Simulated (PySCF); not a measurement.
**SnP (doublet): density, localisation and related maps**

```yaml
atoms:
  - { symbol: Sn, position_ang: [0.0000, 0.0000, -0.4810] }
  - { symbol: P, position_ang: [0.0000, 0.0000, 1.8620] }
```

Level of theory: PySCF, PBE0/x2c-TZVPPall, spin-free X2C-1e, Gaussian nucleus, at a bond length of 2.343 Å.

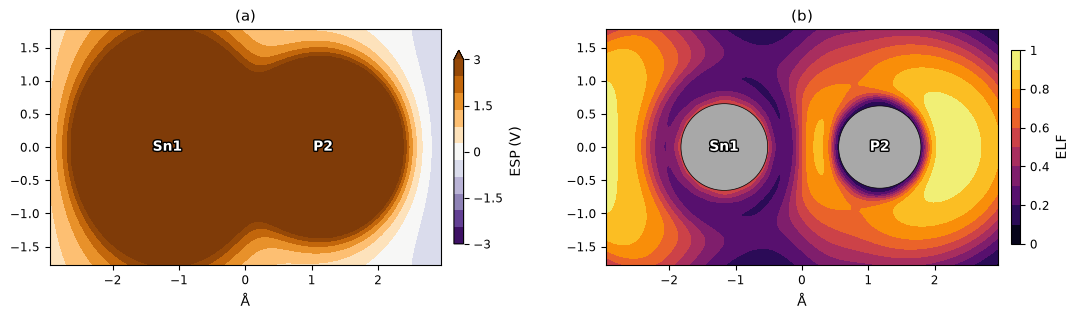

Figure 1. (a) molecular electrostatic potential; (b) ELF on a plane that holds the molecular axis. Grey discs cover the atomic cores in the ELF map.

Question: Interpret the plot.

Answer: Atoms in the plane: Sn and P.
Sn–P (2.34 Å): the ELF peaks at about 0.80 in the valence shell of P, 0.9 Å from its nucleus, and drops to about 0.20 between the two atoms.
The ELF also peaks beside P2, away from the bonds: non-bonding electrons, paired or unpaired.
In this plane, outside the dense part of the molecule, the potential is most negative (−0.6 V) near P2.

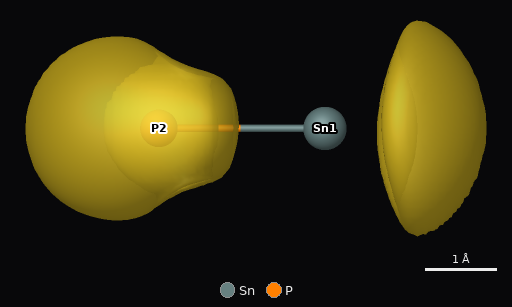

Figure 2. Isosurface of the ELF at 0.75 (yellow), seen from one side. Core shells and regions of very low density are left out.

Question: What do the ELF domains correspond to?

Answer: The surface consists of one ring or bowl of non-bonding electrons around P and one lobe on Sn, pointing away from the bonds (non-bonding electrons).

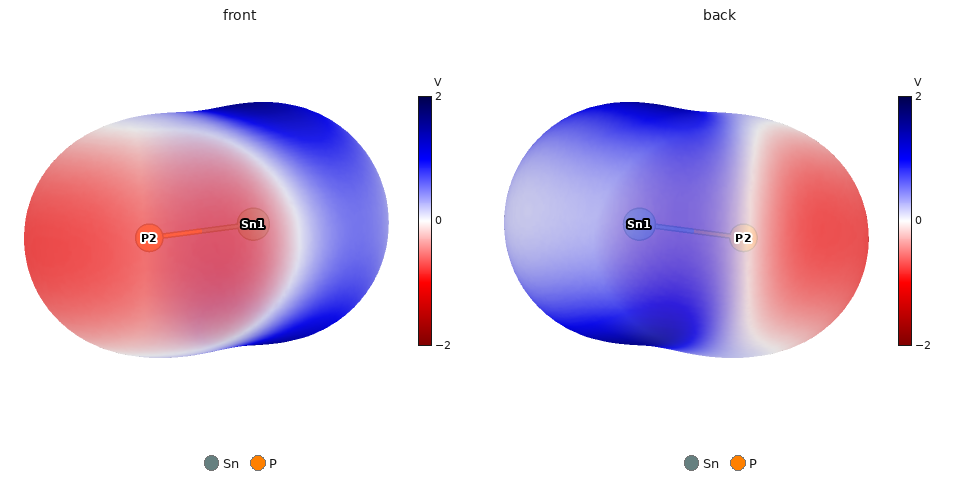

Figure 3. The electrostatic potential painted on the density surface at 0.001 e/bohr³, seen from the front and from behind; red is negative and blue positive.

Question: Which sites attract a positive test charge, and which a negative one?

Answer: A positive charge is drawn to the negative regions and a negative charge to the positive ones. The most negative region (about −0.7 V) lies over P2, the most positive (about +1.6 V) over Sn1.
